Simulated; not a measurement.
**InP (F-43m): modes against uniaxial strain along [110]**

Aim: how do the optical modes of InP (F-43m) shift and split under this strain?

Method: DFT LDA, scalar-relativistic, plane waves, PAW; PAW set soft_1.

The database entry behind the starting cell differs from later determinations by our own check (0.1 to 0.3 % short, probably kX units), so it need not match the best structure at ambient conditions.

### Step 1. The starting structure

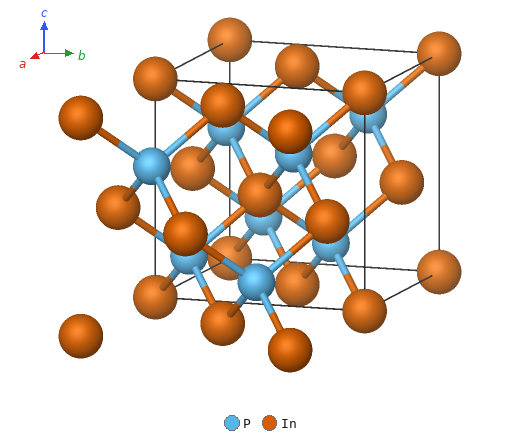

Start, viewed slightly off an axis; phosphorus blue, indium orange. 2×1×1 cells are drawn. This picture shows the conventional cell, with its axes. Bonds to atoms that aren't drawn are left out. Some periodic images of atoms are drawn too.

### Step 2. Relaxation

The cell and atoms are relaxed, since residual forces and stress would shift the frequencies.

input.yaml

```yaml
crystal:
  lattice:
    - [0.0, 2.9305, 2.9305]
    - [2.9305, 0.0, 2.9305]
    - [2.9305, 2.9305, 0.0]
  atoms:
    - { symbol: P, position: [0.75, 0.75, 0.75] }
    - { symbol: In, position: [0.0, 0.0, 0.0] }
kpoints:
  mp_grid: { grid: [10, 10, 10] }
hamiltonian:
  xc: lda
  pseudopotentials: { kind: paw, paw: { folder: soft_1 }, xc_functional: pbe }
scf:
  occupations: { method: gaussian, width: 0.02 }
output:
  forces: true
  stress: true
  eigenvalues: true
  write_density: true
  write_potential: true
  elf: true
  volumetric_format: npy
relax:
  adjacent_minimum: "off"
  f_tol: 0.005
  max_steps: 80
  cell: { stress_tol: 0.05 }
```

The run is started by

```bash
> dft run input.yaml --threads 4 --pin off --max-ram 10240MiB --backend cpu --events-out ev --progress --plain --runs-dir out
```

Numbers of over 12 decimals in the logs are rounded to 6 here.

What it wrote:

```text
Engine: dft, aarch64-unknown-linux-gnu
Pseudopotentials: kind: paw
Pseudopotential: P, paw, valence charge 5, recommended cutoff 420 eV (normal), soft_1/P.paw
Pseudopotential: In, paw, valence charge 13, recommended cutoff 420 eV (normal), soft_1/In.paw
Functional definition: SPW92
  exchange = slater_x
  correlation = pw_c
Crystal: 2 atoms, lattice volume = 50.333 Å³
Basis set: ecut = 420 eV, 941 PW (Γ)
Bands: 13, of which v1, the nominal top of the filled ones, is band 9 counted from 1 (8 counted from 0)
Symmetry: 24 space group operations
Space group: F-43m (ITA 216), of the structure as read, at distance tolerance 3.7e-5 Å
k-points: 47 of 1000 (time reversal used)
Non-local potential: P, projectors of the file, l = 0: 2, l = 1: 2, l = 2: 1
Non-local potential: In, projectors of the file, l = 0: 2, l = 1: 2, l = 2: 2, l = 3: 1
PAW form: soft (Blöchl's): semilocal exchange-correlation on the pseudo side does not see the compensation charge
PAW frozen core: P, regenerated for the run's functional, and the local potential with it (the file was generated under x = pbe(κ = 0.804, μ = 0.219515), c = pbe(β = 0.066725))
PAW frozen core: In, regenerated for the run's functional, and the local potential with it (the file was generated under x = pbe(κ = 0.804, μ = 0.219515), c = pbe(β = 0.066725))
PAW one-centre angular grid: P, 110 points (default); XC on 64 Gauss nodes
PAW one-centre angular grid: In, 590 points (default); XC on 64 Gauss nodes
Initial density: superposition of atomic densities (chi_scale 0.1, normalization cell, long waves kept (reshape's long-wave potential 0.00 eV rms))
Initial wavefunctions: pseudopotential atomic-orbital guess
Functional: x = slater, c = lda
SCF iter   1: F=—  HF=-6183.851426 eV  |F-HF|=—  |Δ(HF+E_count)|=         —  Δρ=3.22e-2  dr2=7.73e-1  ethr=3.10e-3  ⟨swp⟩=6.4  Hψ=4231  notcnv=0
preconditioner: auto → none  [insulator: Δε(μ)=0.809 eV  Ē_g=14.376 eV  σ=0.020 eV  W_gap=1.00  n_scr=14 (ndim 8)  ℏωp=22.2 eV  f_vac=0.000  D(μ)=0.00/eV (n_scr^D=0)  ε∞_Penn≈3.4]
SCF iter   2: F=—  HF=-6183.623914 eV  |F-HF|=—  |Δ(HF+E_count)|=   2.28e-1  Δρ=1.51e-2  dr2=9.15e-2  ethr=3.10e-3  ⟨swp⟩=3.5  Hψ=1533  notcnv=0
SCF iter   3: F=—  HF=-6183.603573 eV  |F-HF|=—  |Δ(HF+E_count)|=   2.03e-2  Δρ=5.75e-3  dr2=1.23e-2  ethr=5.08e-4  ⟨swp⟩=2.6  Hψ=1057  notcnv=0
SCF iter   4: F=—  HF=-6183.600944 eV  |F-HF|=—  |Δ(HF+E_count)|=   2.63e-3  Δρ=6.92e-4  dr2=1.12e-4  ethr=6.83e-5  ⟨swp⟩=3.1  Hψ=1210  notcnv=0
SCF iter   5: F=—  HF=-6183.600918 eV  |F-HF|=—  |Δ(HF+E_count)|=   2.58e-5  Δρ=1.38e-4  dr2=5.39e-6  ethr=6.22e-7  ⟨swp⟩=2.0  Hψ=1032  notcnv=0
SCF iter   6: F=—  HF=-6183.600913 eV  |F-HF|=—  |Δ(HF+E_count)|=   5.36e-6  Δρ=1.68e-5  dr2=1.11e-7  ethr=2.99e-8  ⟨swp⟩=2.9  Hψ=1045  notcnv=0
SCF iter   7: F=-6183.600913 eV  HF=-6183.600913 eV  |F-HF|=1.66e-9  |Δ(HF+E_count)|=   7.06e-9  Δρ=1.55e-6  dr2=1.98e-9  ethr=5.56e-10  ⟨swp⟩=11.7  Hψ=4637  notcnv=0
SCF 1 converged in 7 iterations: F = -6183.600913 eV  dr2 = 1.98e-9
  greatest PAW one-centre occupation: 0.982 electrons in one spin orbital (limit 2), on the In atom at site 1 (counted from 0), in its partial waves of l = 2
relax step   1: F+E_penalty+E_count = -6183.60091275 eV  Δ(F+E_penalty+E_count) = +0.000e0 eV  max|allowed force component| = 2.591e-16 eV/Å  Δτ_max = 0.0000 Å  P = -1.201 GPa  Ω = 50.333 Å³  (7 SCF iters, dr2 threshold 1.00e-7 eV, accepted)
Crystal: 2 atoms, lattice volume = 49.324 Å³
Initial density: handed on by an earlier stage of this run
Initial wavefunctions: those handed on with the density
iter 1 solved again at ethr=4.94e-6 eV; its pass at ethr=3.10e-3 eV (dr2=8.89e-4 eV) is discarded
SCF iter   1: F=—  HF=-6183.604573 eV  |F-HF|=—  |Δ(HF+E_count)|=         —  Δρ=1.01e-3  dr2=9.42e-4  ethr=4.94e-6  ⟨swp⟩=2.0  Hψ=4687  notcnv=0
preconditioner: auto → none  [insulator: Δε(μ)=0.600 eV  Ē_g=14.687 eV  σ=0.020 eV  W_gap=1.00  n_scr=14 (ndim 8)  ℏωp=22.4 eV  f_vac=0.005  D(μ)=0.00/eV (n_scr^D=0)  ε∞_Penn≈3.3]
SCF iter   2: F=—  HF=-6183.604288 eV  |F-HF|=—  |Δ(HF+E_count)|=   2.85e-4  Δρ=3.55e-4  dr2=6.66e-5  ethr=4.94e-6  ⟨swp⟩=2.0  Hψ=964  notcnv=0
SCF iter   3: F=—  HF=-6183.604274 eV  |F-HF|=—  |Δ(HF+E_count)|=   1.42e-5  Δρ=1.48e-4  dr2=9.03e-6  ethr=3.70e-7  ⟨swp⟩=2.1  Hψ=747  notcnv=0
SCF iter   4: F=—  HF=-6183.604274 eV  |F-HF|=—  |Δ(HF+E_count)|=   2.27e-9  Δρ=3.79e-5  dr2=6.40e-7  ethr=5.02e-8  ⟨swp⟩=1.6  Hψ=701  notcnv=0
SCF iter   5: F=-6183.604274 eV  HF=-6183.604274 eV  |F-HF|=1.98e-9  |Δ(HF+E_count)|=   7.48e-8  Δρ=4.72e-6  dr2=7.42e-9  ethr=1.11e-9  ⟨swp⟩=11.3  Hψ=4897  notcnv=0
SCF 2 converged in 5 iterations: F = -6183.604274 eV  dr2 = 7.42e-9
  Residual-converged pass: ⟨swp⟩=1.0  Hψ=801  notcnv=0  max |occ|·‖R‖ = 7.1e-9 eV (tolerance 1.0e-8 eV)  dr2=7.42e-9  dr2_onsite=1.34e-9  max |Δocc| = 9.9e-103
relax step   2: F+E_penalty+E_count = -6183.60427417 eV  Δ(F+E_penalty+E_count) = -3.361e-3 eV  max|allowed force component| = 8.211e-17 eV/Å  Δτ_max = 0.0000 Å  P = +0.193 GPa  Ω = 49.324 Å³  energy of the carried Pulay correction = +1.043e-4 eV  (5 SCF iters, dr2 threshold 2.00e-7 eV, accepted)
Crystal: 2 atoms, lattice volume = 49.462 Å³
iter 1 solved again at ethr=9.79e-8 eV; its pass at ethr=3.10e-3 eV (dr2=1.76e-5 eV) is discarded
SCF iter   1: F=—  HF=-6183.604346 eV  |F-HF|=—  |Δ(HF+E_count)|=         —  Δρ=1.39e-4  dr2=1.82e-5  ethr=9.79e-8  ⟨swp⟩=2.9  Hψ=4454  notcnv=0
preconditioner: auto → none  [insulator: Δε(μ)=0.573 eV  Ē_g=14.682 eV  σ=0.020 eV  W_gap=1.00  n_scr=14 (ndim 8)  ℏωp=22.4 eV  f_vac=0.008  D(μ)=0.00/eV (n_scr^D=0)  ε∞_Penn≈3.3]
SCF iter   2: F=—  HF=-6183.604340 eV  |F-HF|=—  |Δ(HF+E_count)|=   5.60e-6  Δρ=4.93e-5  dr2=1.35e-6  ethr=9.79e-8  ⟨swp⟩=2.0  Hψ=786  notcnv=0
SCF iter   3: F=—  HF=-6183.604340 eV  |F-HF|=—  |Δ(HF+E_count)|=   3.13e-7  Δρ=1.95e-5  dr2=1.70e-7  ethr=7.47e-9  ⟨swp⟩=2.9  Hψ=1062  notcnv=0
SCF iter   4: F=-6183.604340 eV  HF=-6183.604340 eV  |F-HF|=5.32e-9  |Δ(HF+E_count)|=   1.19e-8  Δρ=6.80e-6  dr2=1.91e-8  ethr=5.19e-10  ⟨swp⟩=10.1  Hψ=4392  notcnv=0
SCF 3 converged in 4 iterations: F = -6183.604340 eV  dr2 = 1.91e-8
relax step   3: F+E_penalty+E_count = -6183.60433983 eV  Δ(F+E_penalty+E_count) = -6.567e-5 eV  max|allowed force component| = 6.476e-17 eV/Å  Δτ_max = 0.0000 Å  P = -0.006 GPa  Ω = 49.462 Å³  energy of the carried Pulay correction = +8.999e-5 eV  (4 SCF iters, dr2 threshold 9.35e-8 eV, accepted)
Initial wavefunctions: pseudopotential atomic-orbital guess (no wavefunctions were taken with the density)
iter 1 solved again at ethr=1.23e-6 eV; its pass at ethr=3.10e-3 eV (dr2=2.22e-4 eV) is discarded
SCF iter   1: F=—  HF=-6183.604254 eV  |F-HF|=—  |Δ(HF+E_count)|=         —  Δρ=1.48e-5  dr2=3.44e-8  ethr=1.23e-6  ⟨swp⟩=3.1  Hψ=6064  notcnv=0
eigensolver tolerance schedule: the retry pair's looser diagonalisation over-reported the residual by 6459.72 of it (diagonalisation noise at an unbounded share of the residual, at the tolerance the schedule requests for it); recorded, not acted on — ethr = c·dr2/N_el stays at c = 1.0e-1
preconditioner: auto → none  [insulator: Δε(μ)=0.575 eV  Ē_g=14.681 eV  σ=0.020 eV  W_gap=1.00  n_scr=14 (ndim 8)  ℏωp=22.4 eV  f_vac=0.008  D(μ)=0.00/eV (n_scr^D=0)  ε∞_Penn≈3.3]
SCF iter   2: F=—  HF=-6183.604255 eV  |F-HF|=—  |Δ(HF+E_count)|=   1.35e-6  Δρ=7.49e-6  dr2=7.45e-9  ethr=1.91e-10  ⟨swp⟩=3.4  Hψ=1410  notcnv=0
SCF iter   3: F=—  HF=-6183.604255 eV  |F-HF|=—  |Δ(HF+E_count)|=   3.20e-9  Δρ=2.85e-6  dr2=6.26e-9  ethr=4.14e-11  ⟨swp⟩=2.0  Hψ=1034  notcnv=0
SCF iter   4: F=—  HF=-6183.604255 eV  |F-HF|=—  |Δ(HF+E_count)|=   2.07e-9  Δρ=7.68e-7  dr2=1.49e-10  ethr=3.48e-11  ⟨swp⟩=2.0  Hψ=765  notcnv=0
SCF iter   5: F=—  HF=-6183.604255 eV  |F-HF|=—  |Δ(HF+E_count)|=  5.37e-11  Δρ=2.17e-7  dr2=2.06e-11  ethr=1.00e-12  ⟨swp⟩=2.0  Hψ=988  notcnv=0
SCF iter   6: F=-6183.604255 eV  HF=-6183.604255 eV  |F-HF|=2.73e-12  |Δ(HF+E_count)|=  2.73e-12  Δρ=7.99e-8  dr2=1.14e-12  ethr=1.00e-12  ⟨swp⟩=7.4  Hψ=3310  notcnv=0
SCF 4 converged in 6 iterations: F = -6183.604255 eV  dr2 = 1.14e-12
relax step   4: F+E_penalty+E_count = -6183.60425493 eV  Δ(F+E_penalty+E_count) = +8.490e-5 eV  max|allowed force component| = 5.898e-17 eV/Å  Δτ_max = 0.0000 Å  P = -0.008 GPa  Ω = 49.462 Å³  stress off target by 7.78e-3 GPa  SCF on the basis re-selected at this cell (its energy is not comparable with the rows above)  (6 SCF iters)
basis re-selected at this cell: Δ(F+E_penalty+E_count) = +8.490e-5 eV, ΔP = -0.002 GPa vs the last step (what re-selecting the basis moved, of the pressure what is left beyond the Pulay correction that the steps carried, after the strain that the cell walked since its last selection, with what the two solves' SCF thresholds leave and, on support functions, any second-order correction that the steps lacked; it is no m [...]
SCF converged after 6 iterations
Free energy (F): -6183.604255 eV
Harris-Foulkes:  -6183.604255 eV  (|F-HF|=2.73e-12)
Internal energy: -6183.604255 eV  (E = F + TS)
E sigma→0 (E₀):  -6183.604255 eV
Fermi energy:    7.286481 eV
--- Per-component energies (eV) ---
  E_band       = -53.156011
  E_kinetic    = 289.150835
  E_local      = -1325.198426  (includes V_loc(G=0)·N_el)
  E_nonlocal   = 363.947144
  E_hartree    = 529.291297
  E_xc         = -214.136665
  E_vxc        = -151.772131  (∫ρ·V_xc dr)
  E_paw        = -4599.225457  (= ΣΔE_a)
  E_vpaw       = -287.866126  (= ΣTr[D̂ρ^β])
  E_aug_tail   = 0.000084  (compensation charges beyond the density's cutoff)
  E_ewald      = -1227.834954
  E_core_change = 0.401886  (= ΣΔE_core)
  E_smearing   = -0.000000  (= −TS)
  E_closure    = 0.000000  (closes the sum)
  Σ components = -6183.604255   (vs F -6183.604255, Δ=0.00e0)
--- Forces (eV/Å), atoms counted from 1 ---
  atom   1  P      0.00000000    -0.00000000    -0.00000000
  atom   2  In    -0.00000000     0.00000000     0.00000000
  max |Σ_I F_I| component: 6.71e-17 eV/Å
--- Stress (GPa, compression-positive) ---
       -0.007782       0.000000       0.000000
        0.000000      -0.007782       0.000000
        0.000000       0.000000      -0.007782
  P = ⅓ Tr σ = -0.0078 GPa (-0.078 kbar)
--- Band table (eV; the first three rows and the last of 47) ---
  k-point 0: bands = [... 5 lower, -4.6799, 6.9987, 6.9987, 6.9987, 7.5735, 10.9566, 10.9566, 10.9566]
  k-point 1: bands = [... 5 lower, -4.5608, 5.7768, 6.8670, 6.8670, 8.3972, 11.0256, 11.1506, 11.1506]
  k-point 2: bands = [... 5 lower, -4.2181, 4.2067, 6.5707, 6.5707, 8.7034, 11.5368, 11.5368, 11.6686]
  k-point 46: bands = [... 5 lower, -2.0982, 1.1830, 3.9780, 3.9962, 10.6614, 10.9615, 13.0406, 13.4536]
--- Relaxed structure (3 steps of the walk, 3 accepted, 1 SCFs on fresh bases) ---
  F+E_penalty+E_count = -6183.60425493 eV   max|allowed force component| = 5.898e-17 eV/Å   (the final SCF, on the basis selected at the relaxed cell)
  cell:  # Å, volume = 49.4619 Å³
    - [0, 2.913491, 2.913491]
    - [2.913491, 0, 2.913491]
    - [2.913491, 2.913491, 0]
  atoms:
    - { symbol: P, position: [0.750000, 0.750000, 0.750000] }
    - { symbol: In, position: [0, 0, 0] }
```

Run time: 3.6 s. Hardware: 4 threads of Arm Neoverse V2, shared host; peak memory 0.34 GiB; 13 s of CPU time.

Relaxation path:

| step | energy less that of the first step (eV) | largest force component (eV/Å) | pressure (GPa) | volume (Å³) |
| --- | --- | --- | --- | --- |
| 1 | 0.0000 | 0.0000 | -1.20 | 50.33 |
| 2 | -0.0034 | 0.0000 | 0.19 | 49.32 |
| 3 | -0.0034 | 0.0000 | -0.01 | 49.46 |
| 4* | -0.0033 | 0.0000 | -0.01 | 49.46 |

Relaxation steps marked * repeat the geometry before them on a plane-wave basis chosen anew for their cell, so energy and pressure can jump there.

Forces are held to the 24 operations that the run works with; a distortion that breaks them can't arise in this run.

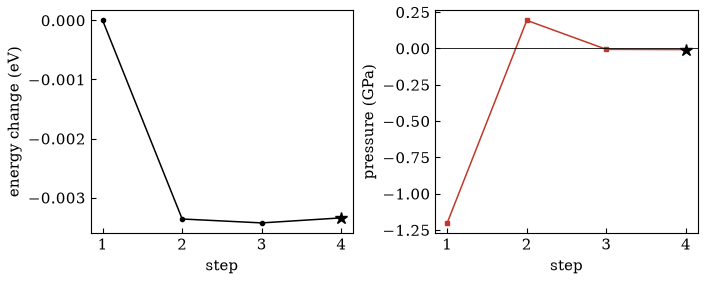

Energy and pressure along the relaxation. Stars mark steps on a basis chosen anew.

| conventional cell, symmetrised | before | after | change |
| --- | --- | --- | --- |
| a (Å) | 5.861 | 5.827 | -0.6 % |
| b (Å) | 5.861 | 5.827 | -0.6 % |
| c (Å) | 5.861 | 5.827 | -0.6 % |
| volume (Å³/atom) | 25.17 | 24.73 | -1.7 % |

The relaxed structure:

```
P In
1.0
     0.00000    2.91349    2.91349
     2.91349    0.00000    2.91349
     2.91349    2.91349    0.00000
P In
1 1
Direct
  0.75000 0.75000 0.75000
  0.00000 0.00000 0.00000
```

This step gave:

```
pressure          : -0.007782 GPa
gap on the k-mesh : 0.5747 eV
volume per atom   : 24.73 Å³
```

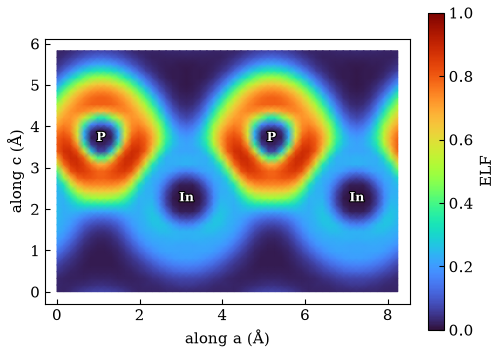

ELF in the ac plane of a cell with a along [110], b along [-110] and c along [001] of the cube at fractional y = 0.000, with atoms of P and In within 0.2 Å of it. It is the smooth field of the valence electrons, not physical close to the nuclei. The map starts off the cell's origin, so that atoms lie inside it.

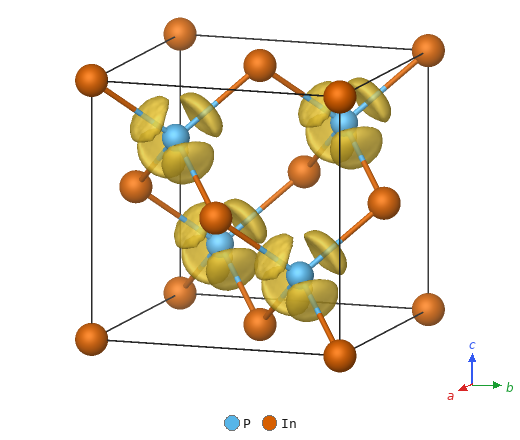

Surface of ELF = 0.81. Bonds to atoms that aren't drawn are left out.

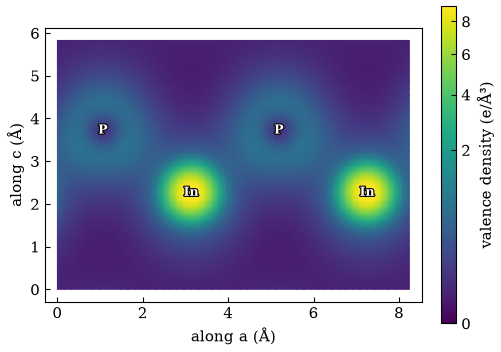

Valence density in the ac plane of a cell with a along [110], b along [-110] and c along [001] of the cube at fractional y = 0.000, with atoms of P and In within 0.2 Å of it. It is the smooth field of the valence electrons, not physical close to the nuclei. The map starts off the cell's origin, so that atoms lie inside it. The colour scale is stretched toward low values.

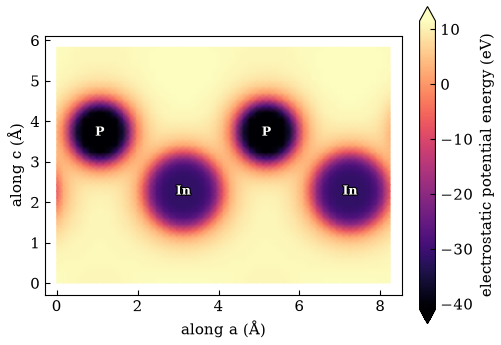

Electrostatic potential energy in the ac plane of a cell with a along [110], b along [-110] and c along [001] of the cube at fractional y = 0.000, with atoms of P and In within 0.2 Å of it. With pseudopotentials it is smooth inside the atoms' cores, unlike the true potential. The map starts off the cell's origin, so that atoms lie inside it.

In this step the volume went from 25.17 to 24.73 Å³/atom.

### Step 3. Tight relaxation

A first tight relaxation and response on 12×12×12 k points, not shown, drew a warning on the mesh, so the tight relaxation is repeated on 20×20×20 points.

input.yaml

```yaml
crystal:
  lattice:
    - [0.0, 2.9134906291, 2.9134906291]
    - [2.9134906291, 0.0, 2.9134906291]
    - [2.9134906291, 2.9134906291, 0.0]
  atoms:
    - { symbol: P, position: [0.75, 0.75, 0.75] }
    - { symbol: In, position: [0.0, 0.0, 0.0] }
kpoints:
  mp_grid: { grid: [20, 20, 20] }
hamiltonian:
  xc: lda
  pseudopotentials: { kind: paw, paw: { folder: soft_1 }, xc_functional: pbe }
scf:
  occupations: { method: fixed }
output:
  forces: true
  stress: true
  eigenvalues: true
relax:
  adjacent_minimum: "off"
  f_tol: 0.001
  max_steps: 60
  cell: { stress_tol: 0.01 }
```

What it wrote:

```text
[...]
Crystal: 2 atoms, lattice volume = 49.462 Å³
Basis set: ecut = 420 eV, 941 PW (Γ)
Bands: 13, of which v1, the nominal top of the filled ones, is band 9 counted from 1 (8 counted from 0)
Symmetry: 24 space group operations
[...]
k-points: 256 of 8000 (time reversal used)
[...]
k-point 255: bands = [... 5 lower, -2.0901, 1.1991, 3.9204, 3.9445, 11.1799, 11.3334, 12.4454, 13.0425]
--- Relaxed structure (1 steps of the walk, 1 accepted, 1 SCFs on fresh bases) ---
[...]
cell:  # Å, volume = 49.4619 Å³
    - [0.0, 2.9134906291, 2.9134906291]
    - [2.9134906291, 0.0, 2.9134906291]
    - [2.9134906291, 2.9134906291, 0.0]
  atoms:
    - { symbol: P, position: [0.750000, 0.750000, 0.750000] }
    - { symbol: In, position: [0.0, 0.0, 0.0] }
[key lines of the parts left out:]
SCF converged after 6 iterations
Free energy (F): -6183.604889 eV
Fermi energy:    6.998182 eV
P = ⅓ Tr σ = -0.0003 GPa (-0.003 kbar)
```

Run time: 8.6 s. Hardware: 4 threads; peak memory 0.49 GiB.

Little changed from the start: no atom moved by 0.005 Å and no cell edge by 0.1 %.

Numbers from this step:

| Item | Value |
| --- | --- |
| pressure | -2.90e-4 GPa |
| gap on the k-mesh | 0.5750 eV |

The forces vanish by symmetry and the pressure is 0.000 GPa, within the tolerances set. The cell now holds 24.73 Å³/atom.

(Part 1 of 3 ends here.)

[Logs are printed without paths, hosts, clocks, repeated set-up lines and the standing remarks that a program may print on its own settings, such as how far it seeks lower states.]

[Hosts, paths, dates, database ids (printed as entryN), source tags and the programs' standing remarks are cut or masked in the printed files.]
